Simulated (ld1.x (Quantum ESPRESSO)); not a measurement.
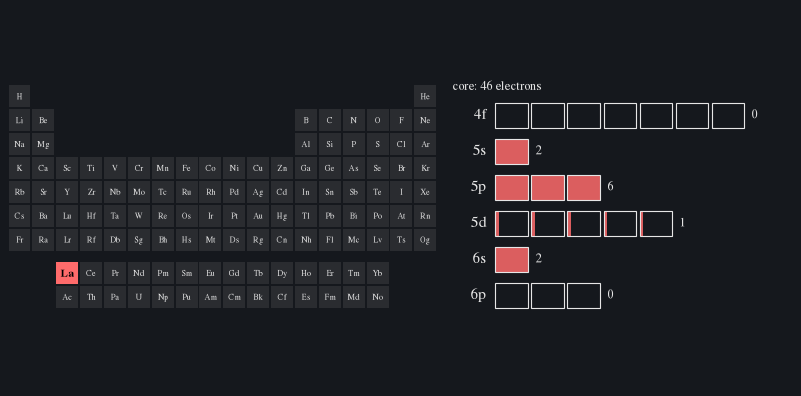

Left, the place of lanthanum in the periodic table; right, the valence shells of the reference configuration: a box for each of the 2l + 1 orbitals, shaded by the share of the shell that is filled, with the electron count at the right.

## Pseudopotential generation for La (part 1 of 2)

- system: lanthanum (La, Z = 57), core [Kr] 4d10, reference valence 4f0 5s2 5p6 5d1 6s2 6p0, valence charge 11.
- method: PAW potential, PBE, scalar-relativistic, made with ld1.x (Quantum ESPRESSO) 7.5

### Input
```
 &input
   title='La', zed=57., rel=1, dft='PBE', iswitch=3,
   config='[Xe] 4f0 5d1 6s2 6p0',
   nld=4, rlderiv=3.20, eminld=-5.0, emaxld=5.0, deld=0.02
 /
 &inputp
   pseudotype=3, lpaw=.true., tm=.true., lloc=-1, rcloc=2.54,
   nlcc=.true., new_core_ps=.true.,
   which_augfun='PSQ', rmatch_augfun_nc=.true.,
   file_pseudopw='La.UPF', file_wfcaegen='ae.wfc', file_wfcncgen='nc.wfc', file_beta='beta', file_chi='chi', file_wfcusgen='us.wfc'
 /
8
5S  1  0   2.00   0.00  1.92  2.08  0.0
6S  2  0   2.00   0.00  1.92  2.08  0.0
5P  2  1   6.00   0.00  2.62  2.92  0.0
6P  3  1   0.00   0.00  2.62  2.92  0.0
5D  3  2   1.00   0.00  2.34  2.96  0.0
5D  3  2   0.00   0.10  2.34  2.96  0.0
4F  4  3   0.00   0.00  1.50  1.66  0.0
4F  4  3   0.00   0.10  1.50  1.66  0.0
 &test
   configts(1)='4f0 5s2 5p6 5d1 6s2 6p0'
 /
```

### Input of the test run
```
 &input
   title='La', zed=57., rel=1, dft='PBE', iswitch=2,
   config='[Xe] 4f0 5d1 6s2 6p0'
 /
 &test
   file_pseudo='La.UPF', nconf=8,
   configts(1)='4f0 5s2 5p6 5d1 6s2 6p0',
   configts(2)='4f0 5s2 5p6 5d1 6s1 6p0',
   configts(3)='4f0 5s2 5p6 5d1 6s0 6p0',
   configts(4)='4f0 5s2 5p6 5d0 6s0 6p0',
   configts(5)='4f0 5s2 5p6 5d2 6s1 6p0',
   configts(6)='4f0 5s2 5p6 5d1 6s0 6p2',
   configts(7)='4f0 5s2 5p6 5d1 6s1.5 6p0',
   configts(8)='4f0 5s1 5p6 5d1 6s2 6p0'
 /
```

Hardware: 1 CPU thread, shared host.

Launched with:
```bash
ld1.x < La.in > La.out
```

### The program's output
```
     Program LD1 v.7.5
     --------------------------- All-electron run ----------------------------

     La
     scalar relativistic calculation

     atomic number is 57.00
     dft =PBE   lsd =0 sic =0 latt =0  beta=0.20 tr2=1.0E-14
     Exchange-correlation= PBE
                           (   1   4   3   4   0   0   0)
     mesh =1253 r(mesh) = 100.17801 a.u. xmin = -7.00 dx = 0.01250
     1 Ry =  13.60569312 eV, c = 137.03599908

     n l     nl                  e(Ry)          e(Ha)          e(eV)
     1 0     1S 1( 2.00)     -2848.2624     -1424.1312    -38752.5841
     2 0     2S 1( 2.00)      -453.4136      -226.7068     -6169.0067
     2 1     2P 1( 6.00)      -406.3601      -203.1801     -5528.8112
     3 0     3S 1( 2.00)       -96.9800       -48.4900     -1319.4804
     3 1     3P 1( 6.00)       -81.9569       -40.9784     -1115.0800
     4 0     4S 1( 2.00)       -19.5843        -9.7922      -266.4581
     4 1     4P 1( 6.00)       -14.6996        -7.3498      -199.9978
     3 2     3D 1(10.00)       -60.3798       -30.1899      -821.5086
     5 0     5S 1( 2.00)        -2.8608        -1.4304       -38.9238
     5 1     5P 1( 6.00)        -1.6464        -0.8232       -22.4001
     4 2     4D 1(10.00)        -7.6327        -3.8164      -103.8486
     4 3     4F 1( 0.00)        -0.3194        -0.1597        -4.3451
     5 2     5D 1( 1.00)        -0.2271        -0.1136        -3.0902
     6 0     6S 1( 2.00)        -0.2704        -0.1352        -3.6794
     6 1     6P 1( 0.00)        -0.0994        -0.0497        -1.3518

     final scf error:  7.1E-15 reached in  24 iterations

     Etot =  -16986.577802 Ry,   -8493.288901 Ha, -231114.164786 eV

     Ekin =   17968.644727 Ry,    8984.322364 Ha,  244475.865997 eV
     Encl =  -41108.807198 Ry,  -20554.403599 Ha, -559313.815392 eV
     Eh   =    6559.768131 Ry,    3279.884065 Ha,   89250.192146 eV
     Exc  =    -406.183462 Ry,    -203.091731 Ha,   -5526.407536 eV

     normalization and overlap integrals

     s(1S/1S) =  1.000000  <r> =   0.0251  <r2> =    0.0009  r(max) =   0.0161
     s(2S/2S) =  1.000000  <r> =   0.1074  <r2> =    0.0136  r(max) =   0.0914
     s(2P/2P) =  1.000000  <r> =   0.0942  <r2> =    0.0108  r(max) =   0.0729
     s(3S/3S) =  1.000000  <r> =   0.2852  <r2> =    0.0929  r(max) =   0.2610
     s(3P/3P) =  1.000000  <r> =   0.2832  <r2> =    0.0930  r(max) =   0.2546
     s(4S/4S) =  1.000000  <r> =   0.6542  <r2> =    0.4827  r(max) =   0.6108
     s(4P/4P) =  1.000000  <r> =   0.6931  <r2> =    0.5459  r(max) =   0.6341
     s(3D/3D) =  1.000000  <r> =   0.2600  <r2> =    0.0797  r(max) =   0.2111
     s(5S/5S) =  1.000000  <r> =   1.5570  <r2> =    2.7222  r(max) =   1.4112
     s(5P/5P) =  1.000000  <r> =   1.8039  <r2> =    3.6867  r(max) =   1.5792
     s(4D/4D) =  1.000000  <r> =   0.7675  <r2> =    0.6831  r(max) =   0.6750
     s(4F/4F) =  1.000000  <r> =   1.1808  <r2> =    1.8762  r(max) =   0.7460
     s(5D/5D) =  1.000000  <r> =   3.0007  <r2> =   10.8668  r(max) =   2.2132
     s(6S/6S) =  1.000000  <r> =   4.4227  <r2> =   22.1303  r(max) =   3.8361
     s(6P/6P) =  1.000000  <r> =   5.9851  <r2> =   41.0268  r(max) =   4.9256

     ------------------------ End of All-electron run ------------------------

     --------------------- Generating PAW atomic setup --------------------

      Generating local potential from pseudized AE potential:
      Matching radius rcloc =   2.5400

      Local pseudo, rcloc= 2.539 Estimated cut-off energy=     3.89 Ry

      Computing core charge for nlcc:

       r > 1.14 : true rho core
      Core charge pseudized with two Bessel functions
      Integrated core pseudo-charge :  21.01
      Wfc-us  5S rcutus= 2.079  Estimated cut-off energy=    12.15 Ry
      Wfc-us  6S rcutus= 2.079  Estimated cut-off energy=    22.19 Ry
      Wfc-us  5P rcutus= 2.950  Estimated cut-off energy=     9.92 Ry
      Wfc-us  6P rcutus= 2.950  Estimated cut-off energy=    18.42 Ry
      Wfc-us  5D rcutus= 2.950  Estimated cut-off energy=    13.11 Ry
      Wfc-us  5D rcutus= 2.950  Estimated cut-off energy=    14.31 Ry
      Wfc-us  4F rcutus= 1.660  Estimated cut-off energy=    57.38 Ry
      Wfc-us  4F rcutus= 1.660  Estimated cut-off energy=    62.18 Ry

     Required augmentation: PSQ   radius:    2.960000

     Q pseudized with Bessel functions
     Expected ecutrho=     279.3394 due to l1=  3   l2=  3

     Estimated PAW energy = -457.874084 Ryd

     The PAW screened D coefficients
     5.21117     1.62625     0.00000     0.00000     0.00000     0.00000
     0.00000     0.00000
     1.62625     0.51815     0.00000     0.00000     0.00000     0.00000
     0.00000     0.00000
     0.00000     0.00000     0.01724     0.59107     0.00000     0.00000
     0.00000     0.00000
     0.00000     0.00000     0.59107     0.28337     0.00000     0.00000
     0.00000     0.00000
     0.00000     0.00000     0.00000     0.00000     0.06138     0.04810
     0.00000     0.00000
     0.00000     0.00000     0.00000     0.00000     0.04810     0.03928
     0.00000     0.00000
     0.00000     0.00000     0.00000     0.00000     0.00000     0.00000
    -2.49397    -1.31593
     0.00000     0.00000     0.00000     0.00000     0.00000     0.00000
    -1.31593    -0.69164

     The PAW descreened D coefficients (US)
    -0.34027    -0.22016     0.00000     0.00000     0.00000     0.00000
     0.00000     0.00000
    -0.22016    -0.08303     0.00000     0.00000     0.00000     0.00000
     0.00000     0.00000
     0.00000     0.00000     1.29554    -0.25307     0.00000     0.00000
     0.00000     0.00000
     0.00000     0.00000    -0.25307    -0.79901     0.00000     0.00000
     0.00000     0.00000
     0.00000     0.00000     0.00000     0.00000     1.15871     0.27743
     0.00000     0.00000
     0.00000     0.00000     0.00000     0.00000     0.27743     0.59602
     0.00000     0.00000
     0.00000     0.00000     0.00000     0.00000     0.00000     0.00000
     1.91898     1.16173
     0.00000     0.00000     0.00000     0.00000     0.00000     0.00000
     1.16173     0.79329

     ------------------- End of pseudopotential generation -------------------

     --------------------------- All-electron run ----------------------------

     La
     scalar relativistic calculation

     atomic number is 57.00
     dft = SLA  PW   PBX  PBC   lsd =0 sic =0 latt =0  beta=0.20 tr2=1.0E-14
     Exchange-correlation=  SLA  PW   PBX  PBC
                           (   1   4   3   4   0   0   0)
     mesh =1253 r(mesh) = 100.17801 a.u. xmin = -7.00 dx = 0.01250
     1 Ry =  13.60569312 eV, c = 137.03599908

     n l     nl                  e(Ry)          e(Ha)          e(eV)
     1 0     1S 1( 2.00)     -2848.2624     -1424.1312    -38752.5841
     2 0     2S 1( 2.00)      -453.4136      -226.7068     -6169.0067
     2 1     2P 1( 6.00)      -406.3601      -203.1801     -5528.8112
     3 0     3S 1( 2.00)       -96.9800       -48.4900     -1319.4804
     3 1     3P 1( 6.00)       -81.9569       -40.9784     -1115.0800
     4 0     4S 1( 2.00)       -19.5843        -9.7922      -266.4581
     4 1     4P 1( 6.00)       -14.6996        -7.3498      -199.9978
     3 2     3D 1(10.00)       -60.3798       -30.1899      -821.5086
     5 0     5S 1( 2.00)        -2.8608        -1.4304       -38.9238
     5 1     5P 1( 6.00)        -1.6464        -0.8232       -22.4001
     4 2     4D 1(10.00)        -7.6327        -3.8164      -103.8486
     4 3     4F 1( 0.00)        -0.3194        -0.1597        -4.3451
     5 2     5D 1( 1.00)        -0.2271        -0.1136        -3.0902
     6 0     6S 1( 2.00)        -0.2704        -0.1352        -3.6794
     6 1     6P 1( 0.00)        -0.0994        -0.0497        -1.3518

     final scf error:  7.1E-15 reached in  24 iterations

     Etot =  -16986.577802 Ry,   -8493.288901 Ha, -231114.164786 eV

     Ekin =   17968.644727 Ry,    8984.322364 Ha,  244475.865997 eV
     Encl =  -41108.807198 Ry,  -20554.403599 Ha, -559313.815392 eV
     Eh   =    6559.768131 Ry,    3279.884065 Ha,   89250.192146 eV
     Exc  =    -406.183462 Ry,    -203.091731 Ha,   -5526.407536 eV

     normalization and overlap integrals

     s(1S/1S) =  1.000000  <r> =   0.0251  <r2> =    0.0009  r(max) =   0.0161
     s(2S/2S) =  1.000000  <r> =   0.1074  <r2> =    0.0136  r(max) =   0.0914
     s(2P/2P) =  1.000000  <r> =   0.0942  <r2> =    0.0108  r(max) =   0.0729
     s(3S/3S) =  1.000000  <r> =   0.2852  <r2> =    0.0929  r(max) =   0.2610
     s(3P/3P) =  1.000000  <r> =   0.2832  <r2> =    0.0930  r(max) =   0.2546
     s(4S/4S) =  1.000000  <r> =   0.6542  <r2> =    0.4827  r(max) =   0.6108
     s(4P/4P) =  1.000000  <r> =   0.6931  <r2> =    0.5459  r(max) =   0.6341
     s(3D/3D) =  1.000000  <r> =   0.2600  <r2> =    0.0797  r(max) =   0.2111
     s(5S/5S) =  1.000000  <r> =   1.5570  <r2> =    2.7222  r(max) =   1.4112
     s(5P/5P) =  1.000000  <r> =   1.8039  <r2> =    3.6867  r(max) =   1.5792
     s(4D/4D) =  1.000000  <r> =   0.7675  <r2> =    0.6831  r(max) =   0.6750
     s(4F/4F) =  1.000000  <r> =   1.1808  <r2> =    1.8762  r(max) =   0.7460
     s(5D/5D) =  1.000000  <r> =   3.0007  <r2> =   10.8668  r(max) =   2.2132
     s(6S/6S) =  1.000000  <r> =   4.4227  <r2> =   22.1303  r(max) =   3.8361
     s(6P/6P) =  1.000000  <r> =   5.9851  <r2> =   41.0268  r(max) =   4.9256

     ------------------------ End of All-electron run ------------------------

     Computing logarithmic derivative in   3.20022
     Computing logarithmic derivative in   3.20022
     Computing the partial wave expansion
     R is outside the sphere for l=    0 j= 0.00
     R is outside the sphere for l=    0 j= 0.00
     R is outside the sphere for l=    1 j= 0.00
     R is outside the sphere for l=    1 j= 0.00
     R is outside the sphere for l=    2 j= 0.00
     R is outside the sphere for l=    2 j= 0.00
     R is outside the sphere for l=    3 j= 0.00
     R is outside the sphere for l=    3 j= 0.00

     ---------------------- Testing the pseudopotential ----------------------

     La
     scalar relativistic calculation

     atomic number is 57.00   valence charge is 11.00
     dft = SLA  PW   PBX  PBC   lsd =0 sic =0 latt =0  beta=0.20 tr2=1.0E-14
     mesh =1253 r(mesh) = 100.17801 xmin = -7.00 dx = 0.01250

     n l     nl             e AE (Ry)        e PS (Ry)    De AE-PS (Ry)
     4 3     4F   1( 0.00)       -0.31936       -0.31932       -0.00005
     1 0     5S   1( 2.00)       -2.86085       -2.86082       -0.00003
     2 1     5P   1( 6.00)       -1.64638       -1.64635       -0.00003
     3 2     5D   1( 1.00)       -0.22713       -0.22711       -0.00001
     2 0     6S   1( 2.00)       -0.27043       -0.27042       -0.00001
     3 1     6P   1( 0.00)       -0.09935       -0.09935       -0.00000

     eps = 2.2E-15  iter =  8

     Etot =  -16986.577802 Ry,   -8493.288901 Ha, -231114.164786 eV
     Etotps =  -457.874079 Ry,    -228.937040 Ha,   -6229.694208 eV

     Ekin =     107.408692 Ry,      53.704346 Ha,    1461.369701 eV
     Encl =    -208.346885 Ry,    -104.173443 Ha,   -2834.703786 eV
     Ehrt =      49.247675 Ry,      24.623838 Ha,     670.048754 eV
     Ecxc =    -406.183561 Ry,    -203.091780 Ha,   -5526.408877 eV
     (Ecc =     -57.163007 Ry,     -28.581504 Ha,    -777.742333 eV)

     ---------------------- End of pseudopotential test ----------------------
```

### Output of the test run (extracts)
```
     ---------------------- Testing the pseudopotential ----------------------

     La
     scalar relativistic calculation

     atomic number is 57.00   valence charge is 11.00
     dft =SLA  PW   PBX  PBC   lsd =0 sic =0 latt =0  beta=0.20 tr2=1.0E-14
     mesh =1253 r(mesh) = 100.17801 xmin = -7.00 dx = 0.01250

     n l     nl             e AE (Ry)        e PS (Ry)    De AE-PS (Ry)
     4 3     4F   1( 0.00)       -0.31936       -0.31932       -0.00005
     1 0     5S   1( 2.00)       -2.86085       -2.86082       -0.00003
     2 1     5P   1( 6.00)       -1.64638       -1.64635       -0.00003
     3 2     5D   1( 1.00)       -0.22713       -0.22711       -0.00001
     2 0     6S   1( 2.00)       -0.27043       -0.27042       -0.00001
     3 1     6P   1( 0.00)       -0.09935       -0.09935       -0.00000

     eps = 2.2E-15  iter =  8

     Etot =  -16986.577802 Ry,   -8493.288901 Ha, -231114.164785 eV
     Etotps =  -457.874079 Ry,    -228.937040 Ha,   -6229.694208 eV

     Ekin =     107.408692 Ry,      53.704346 Ha,    1461.369701 eV
     Encl =    -208.346885 Ry,    -104.173443 Ha,   -2834.703786 eV
     Ehrt =      49.247675 Ry,      24.623838 Ha,     670.048754 eV
     Ecxc =    -406.183561 Ry,    -203.091780 Ha,   -5526.408877 eV
     (Ecc =     -57.163007 Ry,     -28.581504 Ha,    -777.742333 eV)

     ---------------------- End of pseudopotential test ----------------------

     ---------------------- Testing the pseudopotential ----------------------

     La
     scalar relativistic calculation

     atomic number is 57.00   valence charge is 11.00
     dft =SLA  PW   PBX  PBC   lsd =0 sic =0 latt =0  beta=0.20 tr2=1.0E-14
     mesh =1253 r(mesh) = 100.17801 xmin = -7.00 dx = 0.01250

     n l     nl             e AE (Ry)        e PS (Ry)    De AE-PS (Ry)
     4 3     4F   1( 0.00)       -0.74720       -0.74488       -0.00232
     1 0     5S   1( 2.00)       -3.28849       -3.28796       -0.00054
     2 1     5P   1( 6.00)       -2.07272       -2.07215       -0.00056
     3 2     5D   1( 1.00)       -0.62537       -0.62468       -0.00069
     2 0     6S   1( 1.00)       -0.61322       -0.61314       -0.00008
     3 1     6P   1( 0.00)       -0.39689       -0.39699        0.00010

     eps = 9.5E-15  iter = 15

     Etot =  -16986.139335 Ry,   -8493.069668 Ha, -231108.199143 eV
     Etotps =  -457.435567 Ry,    -228.717783 Ha,   -6223.727947 eV
     dEtot_ae =       0.438467 Ry
     dEtot_ps =       0.438512 Ry,   Delta E=      -0.000045 Ry

     Ekin =     106.970701 Ry,      53.485351 Ha,    1455.410534 eV
     Encl =    -203.344657 Ry,    -101.672328 Ha,   -2766.644997 eV
     Ehrt =      44.846318 Ry,      22.423159 Ha,     610.165238 eV
     Ecxc =    -405.907929 Ry,    -202.953965 Ha,   -5522.658722 eV
     (Ecc =     -57.163007 Ry,     -28.581504 Ha,    -777.742333 eV)

     ---------------------- End of pseudopotential test ----------------------
```

(Continued in part 2.) Outcome of the run: generated, but the overlap operator is not positive, so unusable.

Cost: the run behind this needed 2.1 s of wall time on one thread (processor not recorded).
